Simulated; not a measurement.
Geometry relaxation of CeTe$_{2}$ (part 1 of 2)

The run: geometry relaxation of CeTe$_{2}$ (P4/nmm, 6 atoms in the cell). Method and program: DFT PBEsol, scalar-relativistic, plane waves, PAW, no spin polarisation.

Figures and captions count atoms from 1; the log counts them from 0 in places.

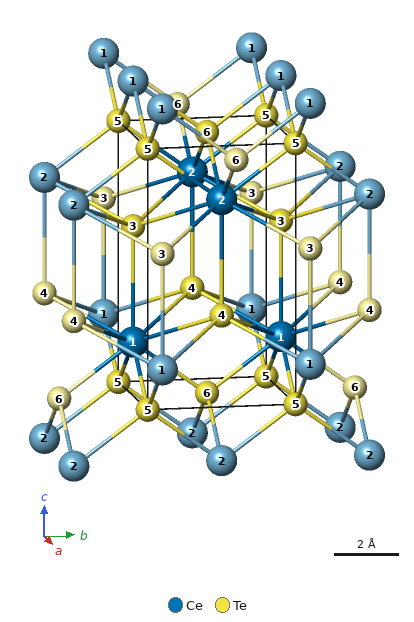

*The starting structure (ball-and-stick view of the cell of the calculation, seen slightly off an axis; neighbours outside the cell are drawn fainter; atoms are numbered from 1 in the order of the input).*

**Summary**

```tsv
quantity	value
outcome	converged
space group (tolerance 0.01 Å)	P4/nmm (129)
electrons treated	88
free energy	−40582.6496 eV
Fermi energy	11.396 eV
gap on the k-point mesh	none (metallic)
pressure	−3.76 GPa
final volume	186.33 Å³
largest force (length of the vector) at the end	0.005 eV/Å
final cell	a = 4.559 Å, b = 4.559 Å, c = 8.965 Å, α = 90.00°, β = 90.00°, γ = 90.00°
hardware	8 threads of Arm Neoverse V1, 24 GiB of memory available, shared host
wall time	31 s (CPU time 4 min)
peak memory	0.98 GiB
```

The f shell of Ce is treated without spin polarisation, U or localised f states, so volume, moduli and energies can differ much from those of the real material.

**Input**
```yaml
crystal:
  lattice:
    - [4.7279371651, 0.0, 0.0]
    - [0.0, 4.7279371651, 0.0]
    - [0.0, 0.0, 8.3354337465]
  atoms:
    - { symbol: Ce, position: [0.5, 0.0, 0.2058] }
    - { symbol: Ce, position: [0.0, 0.5, 0.7942] }
    - { symbol: Te, position: [0.5, 0.0, 0.6497] }
    - { symbol: Te, position: [0.0, 0.5, 0.3503] }
    - { symbol: Te, position: [0.0, 0.0, 0.0] }
    - { symbol: Te, position: [0.5, 0.5, 0.0] }
basis:
  ecutwfc: 420
  ecutrho_ratio: 4
kpoints:
  mp_grid: { grid: [6, 6, 4] }
hamiltonian:
  xc: pbesol
scf:
  occupations: { method: gaussian, width: 0.05 }
output:
  forces: true
  stress: true
  eigenvalues: true
relax:
  f_tol: 0.02
  max_steps: 40
  cell: { stress_tol: 0.2, fix: [volume] }
```

Command:
```bash
dft run input.yaml --threads 8 --pin off --max-ram 15360MiB --backend cpu --events-out ev --progress --plain --runs-dir out
```

**What the program printed**
```
band count auto-derived: 63 (N_el = 88.0; filled up to band 44; 53 by the electrons, moments and atoms)
Engine: dft, aarch64-unknown-linux-gnu
Pseudopotentials: kind: paw
Pseudopotential: Ce, paw, valence charge 12, recommended cutoff 420 eV (normal), Ce.paw
Pseudopotential: Te, paw, valence charge 16, recommended cutoff 420 eV (normal), Te.paw
Functional definition: PBEsol
  exchange = pbesol_x
  correlation = pbesol_c
Crystal: 6 atoms, lattice volume = 186.325 Å³
Basis set: ecut = 420 eV, 3635 PW (Γ), exchange–correlation on 64×64×120 points (8 copies of the dense FFT grid, shifted against one another)
Bands: 63, of which v1, the nominal top of the filled ones, is band 44 counted from 1 (43 counted from 0)
Symmetry: 16 space group operations
Space group: P4/nmm (ITA 129), of the structure as read, at distance tolerance 5.7e-5 Å
k-points: 30 of 144
Non-local potential: Ce, projectors of the file, l = 0: 3, l = 1: 2, l = 2: 2, l = 3: 3
Non-local potential: Te, projectors of the file, l = 0: 2, l = 1: 2, l = 2: 2, l = 3: 2
PAW form: soft (Blöchl's): semilocal exchange-correlation on the pseudo side does not see the compensation charge
PAW frozen core: Ce, regenerated for the run's functional, and the local potential with it (the file was generated under x = pbe(κ = 0.804, μ = 0.2195149727645171), c = pbe(β = 0.06672455060314922))
PAW frozen core: Te, regenerated for the run's functional, and the local potential with it (the file was generated under x = pbe(κ = 0.804, μ = 0.2195149727645171), c = pbe(β = 0.06672455060314922))
PAW one-centre angular grid: Ce, 590 points (default); XC on 64 Gauss nodes
PAW one-centre angular grid: Te, 590 points (default); XC on 64 Gauss nodes
Initial density: superposition of atomic densities (neutral atoms: chi_scale 0, normalization atom), corrected by the library's trained network
Initial wavefunctions: pseudopotential atomic-orbital guess
Functional: x = pbesol(κ = 0.804, μ = 0.12345679012345678), c = pbesol(β = 0.046)
SCF iter   1: F=—  HF=-40580.680333 eV  |F-HF|=—  |Δ(HF+E_count)|=         —  Δρ=8.56e-3  dr2=5.34e-2  ethr=1.77e-3  ⟨swp⟩=6.3  Hψ=7572  notcnv=0  defer=2
preconditioner: auto → LDOS  [insulator: Δε(μ)=0.057 eV  Ē_g=8.954 eV  σ=0.050 eV  W_gap=0.54  n_scr=38 (ndim 8)  ℏωp=18.0 eV  f_vac=0.011  D(μ)=2.69/eV (n_scr^D=16)  ε∞_Penn≈5.1  β→1.0]
SCF iter   2: F=—  HF=-40580.705780 eV  |F-HF|=—  |Δ(HF+E_count)|=   2.54e-2  Δρ=5.48e-3  dr2=1.21e-1  ethr=6.07e-5  ⟨swp⟩=2.8  Hψ=3648  notcnv=0  defer=143
preconditioner: auto → Resta (q_TF=auto, 2.408 Å⁻¹)  ε∞=5.1  [insulator: Δε(μ)=0.053 eV  Ē_g=8.931 eV  σ=0.050 eV  W_gap=0.52  n_scr=38 (ndim 8)  ℏωp=18.0 eV  f_vac=0.008  D(μ)=4.69/eV (n_scr^D=36)  ε∞_Penn≈5.1  β→0.5]
SCF iter   3: F=—  HF=-40580.715411 eV  |F-HF|=—  |Δ(HF+E_count)|=   9.63e-3  Δρ=1.18e-2  dr2=3.48e-1  ethr=6.07e-5  ⟨swp⟩=2.7  Hψ=2897  notcnv=0  defer=143  recentre
SCF iter   4: F=—  HF=-40580.696242 eV  |F-HF|=—  |Δ(HF+E_count)|=   1.92e-2  Δρ=1.35e-3  dr2=5.45e-3  ethr=6.07e-5  ⟨swp⟩=2.0  Hψ=2379  notcnv=0  defer=141
SCF iter   5: F=—  HF=-40580.695978 eV  |F-HF|=—  |Δ(HF+E_count)|=   2.64e-4  Δρ=7.32e-4  dr2=1.51e-3  ethr=6.20e-6  ⟨swp⟩=2.0  Hψ=2451  notcnv=0  defer=141
SCF iter   6: F=—  HF=-40580.695883 eV  |F-HF|=—  |Δ(HF+E_count)|=   9.46e-5  Δρ=4.96e-5  dr2=4.93e-6  ethr=1.72e-6  ⟨swp⟩=1.2  Hψ=1802  notcnv=0  defer=141
SCF iter   7: F=—  HF=-40580.695835 eV  |F-HF|=—  |Δ(HF+E_count)|=   4.77e-5  Δρ=5.46e-5  dr2=6.90e-6  ethr=5.61e-9  ⟨swp⟩=2.4  Hψ=3196  notcnv=0  defer=141
SCF iter   8: F=-40580.695835 eV  HF=-40580.695835 eV  |F-HF|=1.72e-8  |Δ(HF+E_count)|=   2.93e-7  Δρ=4.62e-6  dr2=6.98e-8  ethr=1.14e-10  ⟨swp⟩=9.5  Hψ=9119  notcnv=0
SCF 1 converged in 8 iterations: F = -40580.695835 eV  dr2 = 6.98e-8
  greatest PAW one-centre occupation: 0.999 electrons in one spin orbital (limit 2), on the Te atom at site 5 (counted from 0), in its partial waves of l = 2
relax step   1: F+E_penalty+E_count = -40580.69583509 eV  Δ(F+E_penalty+E_count) = +0.000e0 eV  max|allowed force component| = 3.427e0 eV/Å  Δτ_max = 0.0000 Å  P = +2.842 GPa  Ω = 186.325 Å³  fix = [volume]  reactions: volume +2.842 GPa  (8 SCF iters, dr2 threshold 1.00e-7 eV, accepted)
Basis set: ecut = 420 eV, 3619 PW (Γ), exchange–correlation on 64×64×120 points (8 copies of the dense FFT grid, shifted against one another)
Initial density: handed on by an earlier stage of this run
Initial wavefunctions: those handed on with the density
SCF iter   1: F=—  HF=-40582.080712 eV  |F-HF|=—  |Δ(HF+E_count)|=         —  Δρ=2.69e-2  dr2=2.82e0  ethr=3.10e-3  ⟨swp⟩=7.8  Hψ=6575  notcnv=0  defer=2
preconditioner: auto → Kerker (q_TF=auto, 2.408 Å⁻¹)  [metal: Δε(μ)=0.032 eV  Ē_g=8.824 eV  σ=0.050 eV  W_gap=0.32  n_scr=38 (ndim 8)  ℏωp=18.0 eV  f_vac=0.003  D(μ)=5.44/eV (n_scr^D=38)]
SCF iter   2: F=—  HF=-40581.922391 eV  |F-HF|=—  |Δ(HF+E_count)|=   1.58e-1  Δρ=1.35e-2  dr2=9.91e-1  ethr=3.10e-3  ⟨swp⟩=2.0  Hψ=2512  notcnv=0  defer=86
preconditioner: auto → Resta (q_TF=auto, 2.408 Å⁻¹)  ε∞=5.1  [insulator: Δε(μ)=0.073 eV  Ē_g=8.882 eV  σ=0.050 eV  W_gap=0.66  n_scr=38 (ndim 8)  ℏωp=18.0 eV  f_vac=0.003  D(μ)=3.72/eV (n_scr^D=20)  ε∞_Penn≈5.1]
SCF iter   3: F=—  HF=-40581.808168 eV  |F-HF|=—  |Δ(HF+E_count)|=   1.14e-1  Δρ=1.57e-3  dr2=7.46e-3  ethr=1.13e-3  ⟨swp⟩=2.3  Hψ=2559  notcnv=0  defer=116
SCF iter   4: F=—  HF=-40581.807994 eV  |F-HF|=—  |Δ(HF+E_count)|=   1.75e-4  Δρ=8.52e-4  dr2=1.45e-3  ethr=8.48e-6  ⟨swp⟩=2.0  Hψ=3232  notcnv=0  defer=128
SCF iter   5: F=—  HF=-40581.807818 eV  |F-HF|=—  |Δ(HF+E_count)|=   1.76e-4  Δρ=1.84e-4  dr2=5.13e-5  ethr=1.65e-6  ⟨swp⟩=2.1  Hψ=2108  notcnv=0  defer=128
SCF iter   6: F=—  HF=-40581.807755 eV  |F-HF|=—  |Δ(HF+E_count)|=   6.28e-5  Δρ=6.66e-5  dr2=7.45e-6  ethr=5.82e-8  ⟨swp⟩=2.0  Hψ=2969  notcnv=0  defer=128
SCF iter   7: F=—  HF=-40581.807753 eV  |F-HF|=—  |Δ(HF+E_count)|=   1.78e-6  Δρ=1.85e-5  dr2=6.74e-7  ethr=8.46e-9  ⟨swp⟩=2.0  Hψ=2474  notcnv=0  defer=128
SCF iter   8: F=-40581.807753 eV  HF=-40581.807753 eV  |F-HF|=1.35e-8  |Δ(HF+E_count)|=   6.59e-8  Δρ=4.53e-6  dr2=4.44e-8  ethr=6.82e-10  ⟨swp⟩=12.2  Hψ=8197  notcnv=0
SCF 2 converged in 8 iterations: F = -40581.807753 eV  dr2 = 4.44e-8
  greatest PAW one-centre occupation: 0.998 electrons in one spin orbital (limit 2), on the Te atom at site 5 (counted from 0), in its partial waves of l = 2
relax step   2: F+E_penalty+E_count = -40581.80775307 eV  Δ(F+E_penalty+E_count) = -1.112e0 eV  max|allowed force component| = 2.056e0 eV/Å  Δτ_max = 0.1951 Å  P = -0.686 GPa  Ω = 186.325 Å³  fix = [volume]  reactions: volume -0.686 GPa  (8 SCF iters, dr2 threshold 6.00e-7 eV, accepted)
Basis set: ecut = 420 eV, 3653 PW (Γ), exchange–correlation on 64×64×120 points (8 copies of the dense FFT grid, shifted against one another)
SCF iter   1: F=—  HF=-40582.921397 eV  |F-HF|=—  |Δ(HF+E_count)|=         —  Δρ=3.94e-2  dr2=5.85e0  ethr=3.10e-3  ⟨swp⟩=7.8  Hψ=7046  notcnv=0
preconditioner: auto → Kerker (q_TF=auto, 2.408 Å⁻¹)  [metal: Δε(μ)=0.002 eV  Ē_g=8.834 eV  σ=0.050 eV  W_gap=0.02  n_scr=46 (ndim 8)  ℏωp=18.0 eV  f_vac=0.001  D(μ)=24.50/eV (n_scr^D=376)]
SCF iter   2: F=—  HF=-40582.646091 eV  |F-HF|=—  |Δ(HF+E_count)|=   2.75e-1  Δρ=2.02e-2  dr2=1.80e0  ethr=3.10e-3  ⟨swp⟩=2.1  Hψ=2494  notcnv=0  defer=105
SCF iter   3: F=—  HF=-40582.611386 eV  |F-HF|=—  |Δ(HF+E_count)|=   3.47e-2  Δρ=1.81e-2  dr2=7.30e-1  ethr=2.04e-3  ⟨swp⟩=3.0  Hψ=2287  notcnv=0  defer=106
SCF iter   4: F=—  HF=-40582.487524 eV  |F-HF|=—  |Δ(HF+E_count)|=   1.24e-1  Δρ=5.79e-3  dr2=9.12e-2  ethr=8.29e-4  ⟨swp⟩=2.1  Hψ=2352  notcnv=0  defer=142
SCF iter   5: F=—  HF=-40582.478459 eV  |F-HF|=—  |Δ(HF+E_count)|=   9.07e-3  Δρ=1.44e-3  dr2=3.24e-2  ethr=1.04e-4  ⟨swp⟩=2.5  Hψ=3038  notcnv=0  defer=149
SCF iter   6: F=—  HF=-40582.473931 eV  |F-HF|=—  |Δ(HF+E_count)|=   4.53e-3  Δρ=1.20e-3  dr2=8.97e-3  ethr=3.69e-5  ⟨swp⟩=2.0  Hψ=2474  notcnv=0  defer=149
SCF iter   7: F=—  HF=-40582.472680 eV  |F-HF|=—  |Δ(HF+E_count)|=   1.25e-3  Δρ=4.17e-4  dr2=5.31e-4  ethr=1.02e-5  ⟨swp⟩=2.0  Hψ=2189  notcnv=0  defer=149
SCF iter   8: F=—  HF=-40582.472590 eV  |F-HF|=—  |Δ(HF+E_count)|=   9.06e-5  Δρ=9.72e-5  dr2=2.09e-5  ethr=6.04e-7  ⟨swp⟩=2.0  Hψ=2832  notcnv=0  defer=149
SCF iter   9: F=—  HF=-40582.472590 eV  |F-HF|=—  |Δ(HF+E_count)|=   3.39e-8  Δρ=2.52e-5  dr2=2.50e-6  ethr=2.37e-8  ⟨swp⟩=2.0  Hψ=2872  notcnv=0  defer=149
SCF iter  10: F=-40582.472590 eV  HF=-40582.472590 eV  |F-HF|=8.02e-8  |Δ(HF+E_count)|=   2.26e-7  Δρ=1.14e-5  dr2=2.69e-7  ethr=6.82e-10  ⟨swp⟩=12.5  Hψ=10500  notcnv=0
SCF 3 converged in 10 iterations: F = -40582.472590 eV  dr2 = 2.69e-7
relax step   3: F+E_penalty+E_count = -40582.47259003 eV  Δ(F+E_penalty+E_count) = -6.648e-1 eV  max|allowed force component| = 6.679e-1 eV/Å  Δτ_max = 0.1949 Å  P = -2.931 GPa  Ω = 186.325 Å³  energy of the carried Pulay correction = -1.469e-17 eV  fix = [volume]  reactions: volume -2.931 GPa  (10 SCF iters, dr2 threshold 6.00e-7 eV, accepted)
SCF iter   1: F=—  HF=-40582.864158 eV  |F-HF|=—  |Δ(HF+E_count)|=         —  Δρ=2.83e-2  dr2=3.04e0  ethr=3.10e-3  ⟨swp⟩=8.2  Hψ=8286  notcnv=0  defer=6
preconditioner: auto → Kerker (q_TF=auto, 2.408 Å⁻¹)  [metal: Δε(μ)=0.012 eV  Ē_g=9.047 eV  σ=0.050 eV  W_gap=0.14  n_scr=46 (ndim 8)  ℏωp=18.0 eV  f_vac=0.001  D(μ)=34.55/eV (n_scr^D=600)]
SCF iter   2: F=—  HF=-40582.763634 eV  |F-HF|=—  |Δ(HF+E_count)|=   1.01e-1  Δρ=1.87e-2  dr2=1.06e0  ethr=3.10e-3  ⟨swp⟩=2.2  Hψ=2486  notcnv=0  defer=100
SCF iter   3: F=—  HF=-40582.682416 eV  |F-HF|=—  |Δ(HF+E_count)|=   8.12e-2  Δρ=1.03e-2  dr2=4.89e-1  ethr=1.21e-3  ⟨swp⟩=3.0  Hψ=2309  notcnv=0  defer=113
SCF iter   4: F=—  HF=-40582.637327 eV  |F-HF|=—  |Δ(HF+E_count)|=   4.51e-2  Δρ=3.06e-3  dr2=4.86e-2  ethr=5.56e-4  ⟨swp⟩=3.0  Hψ=3143  notcnv=0  defer=116
SCF iter   5: F=—  HF=-40582.630965 eV  |F-HF|=—  |Δ(HF+E_count)|=   6.36e-3  Δρ=2.49e-3  dr2=2.29e-2  ethr=5.52e-5  ⟨swp⟩=3.0  Hψ=3858  notcnv=0  defer=125
SCF iter   6: F=—  HF=-40582.626917 eV  |F-HF|=—  |Δ(HF+E_count)|=   4.05e-3  Δρ=8.95e-4  dr2=6.23e-3  ethr=2.60e-5  ⟨swp⟩=2.0  Hψ=2276  notcnv=0  defer=124
SCF iter   7: F=—  HF=-40582.625782 eV  |F-HF|=—  |Δ(HF+E_count)|=   1.14e-3  Δρ=3.52e-4  dr2=3.33e-4  ethr=7.08e-6  ⟨swp⟩=2.0  Hψ=2450  notcnv=0  defer=124
SCF iter   8: F=—  HF=-40582.625729 eV  |F-HF|=—  |Δ(HF+E_count)|=   5.23e-5  Δρ=1.07e-4  dr2=2.60e-5  ethr=3.79e-7  ⟨swp⟩=2.1  Hψ=2702  notcnv=0  defer=124
SCF iter   9: F=—  HF=-40582.625725 eV  |F-HF|=—  |Δ(HF+E_count)|=   3.71e-6  Δρ=4.61e-5  dr2=4.31e-6  ethr=2.95e-8  ⟨swp⟩=2.4  Hψ=3006  notcnv=0  defer=124
SCF iter  10: F=-40582.625725 eV  HF=-40582.625725 eV  |F-HF|=7.42e-8  |Δ(HF+E_count)|=   8.92e-7  Δρ=1.05e-5  dr2=2.97e-7  ethr=6.82e-10  ⟨swp⟩=11.9  Hψ=11638  notcnv=0
SCF 4 converged in 10 iterations: F = -40582.625725 eV  dr2 = 2.97e-7
relax step   4: F+E_penalty+E_count = -40582.62572453 eV  Δ(F+E_penalty+E_count) = -1.531e-1 eV  max|allowed force component| = 2.031e-1 eV/Å  Δτ_max = 0.1057 Å  P = -3.604 GPa  Ω = 186.325 Å³  fix = [volume]  reactions: volume -3.604 GPa  (10 SCF iters, dr2 threshold 6.00e-7 eV, accepted)
Basis set: ecut = 420 eV, 3663 PW (Γ), exchange–correlation on 64×64×120 points (8 copies of the dense FFT grid, shifted against one another)
iter 1 solved again at ethr=2.71e-4 eV; its pass at ethr=3.10e-3 eV (dr2=2.39e-1 eV) is discarded
SCF iter   1: F=—  HF=-40582.671000 eV  |F-HF|=—  |Δ(HF+E_count)|=         —  Δρ=8.27e-3  dr2=2.39e-1  ethr=2.71e-4  ⟨swp⟩=2.1  Hψ=10923  notcnv=0
preconditioner: auto → Kerker (q_TF=auto, 2.408 Å⁻¹)  [metal: Δε(μ)=0.010 eV  Ē_g=9.171 eV  σ=0.050 eV  W_gap=0.11  n_scr=46 (ndim 8)  ℏωp=18.0 eV  f_vac=0.001  D(μ)=26.68/eV (n_scr^D=418)]
SCF iter   2: F=—  HF=-40582.663161 eV  |F-HF|=—  |Δ(HF+E_count)|=   7.84e-3  Δρ=6.38e-3  dr2=8.70e-2  ethr=2.71e-4  ⟨swp⟩=2.6  Hψ=2332  notcnv=0
SCF iter   3: F=—  HF=-40582.654584 eV  |F-HF|=—  |Δ(HF+E_count)|=   8.58e-3  Δρ=3.24e-3  dr2=4.79e-2  ethr=9.89e-5  ⟨swp⟩=2.1  Hψ=2180  notcnv=0
SCF iter   4: F=—  HF=-40582.649886 eV  |F-HF|=—  |Δ(HF+E_count)|=   4.70e-3  Δρ=7.71e-4  dr2=3.62e-3  ethr=5.44e-5  ⟨swp⟩=2.1  Hψ=2759  notcnv=0
SCF iter   5: F=—  HF=-40582.649316 eV  |F-HF|=—  |Δ(HF+E_count)|=   5.70e-4  Δρ=3.69e-4  dr2=5.97e-4  ethr=4.11e-6  ⟨swp⟩=2.0  Hψ=3176  notcnv=0
SCF iter   6: F=—  HF=-40582.649175 eV  |F-HF|=—  |Δ(HF+E_count)|=   1.41e-4  Δρ=1.07e-4  dr2=8.03e-5  ethr=6.79e-7  ⟨swp⟩=2.0  Hψ=2709  notcnv=0
SCF iter   7: F=—  HF=-40582.649168 eV  |F-HF|=—  |Δ(HF+E_count)|=   6.39e-6  Δρ=3.37e-5  dr2=8.40e-6  ethr=9.13e-8  ⟨swp⟩=2.1  Hψ=2392  notcnv=0
SCF iter   8: F=—  HF=-40582.649167 eV  |F-HF|=—  |Δ(HF+E_count)|=   1.10e-6  Δρ=1.31e-5  dr2=7.17e-7  ethr=9.55e-9  ⟨swp⟩=2.0  Hψ=2686  notcnv=0
SCF iter   9: F=-40582.649167 eV  HF=-40582.649167 eV  |F-HF|=3.87e-8  |Δ(HF+E_count)|=   9.27e-8  Δρ=4.31e-6  dr2=5.49e-8  ethr=6.82e-10  ⟨swp⟩=8.8  Hψ=9553  notcnv=0
SCF 5 converged in 9 iterations: F = -40582.649167 eV  dr2 = 5.49e-8
relax step   5: F+E_penalty+E_count = -40582.64916722 eV  Δ(F+E_penalty+E_count) = -2.344e-2 eV  max|allowed force component| = 2.864e-2 eV/Å  Δτ_max = 0.0299 Å  P = -3.753 GPa  Ω = 186.325 Å³  energy of the carried Pulay correction = +9.795e-18 eV  fix = [volume]  reactions: volume -3.753 GPa  (9 SCF iters, dr2 threshold 6.00e-7 eV, accepted)
Basis set: ecut = 420 eV, 3669 PW (Γ), exchange–correlation on 64×64×120 points (8 copies of the dense FFT grid, shifted against one another)
iter 1 solved again at ethr=1.55e-6 eV; its pass at ethr=3.10e-3 eV (dr2=1.36e-3 eV) is discarded
SCF iter   1: F=—  HF=-40582.649674 eV  |F-HF|=—  |Δ(HF+E_count)|=         —  Δρ=6.22e-4  dr2=1.35e-3  ethr=1.55e-6  ⟨swp⟩=2.1  Hψ=8382  notcnv=0
preconditioner: auto → Kerker (q_TF=auto, 2.408 Å⁻¹)  [metal: Δε(μ)=0.011 eV  Ē_g=9.138 eV  σ=0.050 eV  W_gap=0.12  n_scr=46 (ndim 8)  ℏωp=18.0 eV  f_vac=0.001  D(μ)=21.48/eV (n_scr^D=296)]
SCF iter   2: F=—  HF=-40582.649588 eV  |F-HF|=—  |Δ(HF+E_count)|=   8.63e-5  Δρ=3.50e-4  dr2=4.25e-4  ethr=1.54e-6  ⟨swp⟩=1.0  Hψ=1890  notcnv=0
SCF iter   3: F=—  HF=-40582.649619 eV  |F-HF|=—  |Δ(HF+E_count)|=   3.18e-5  Δρ=4.87e-4  dr2=3.01e-4  ethr=4.83e-7  ⟨swp⟩=1.9  Hψ=1938  notcnv=0
SCF iter   4: F=—  HF=-40582.649537 eV  |F-HF|=—  |Δ(HF+E_count)|=   8.27e-5  Δρ=6.02e-5  dr2=2.71e-5  ethr=3.42e-7  ⟨swp⟩=2.0  Hψ=2093  notcnv=0
SCF iter   5: F=—  HF=-40582.649481 eV  |F-HF|=—  |Δ(HF+E_count)|=   5.56e-5  Δρ=2.59e-5  dr2=4.33e-6  ethr=3.07e-8  ⟨swp⟩=2.0  Hψ=3112  notcnv=0
SCF iter   6: F=—  HF=-40582.649481 eV  |F-HF|=—  |Δ(HF+E_count)|=   6.30e-7  Δρ=7.75e-6  dr2=5.63e-7  ethr=4.92e-9  ⟨swp⟩=2.0  Hψ=2307  notcnv=0
SCF iter   7: F=-40582.649480 eV  HF=-40582.649481 eV  |F-HF|=1.29e-8  |Δ(HF+E_count)|=   2.83e-8  Δρ=3.60e-6  dr2=3.87e-8  ethr=5.83e-11  ⟨swp⟩=6.0  Hψ=9746  notcnv=0
SCF 6 converged in 7 iterations: F = -40582.649480 eV  dr2 = 3.87e-8
```
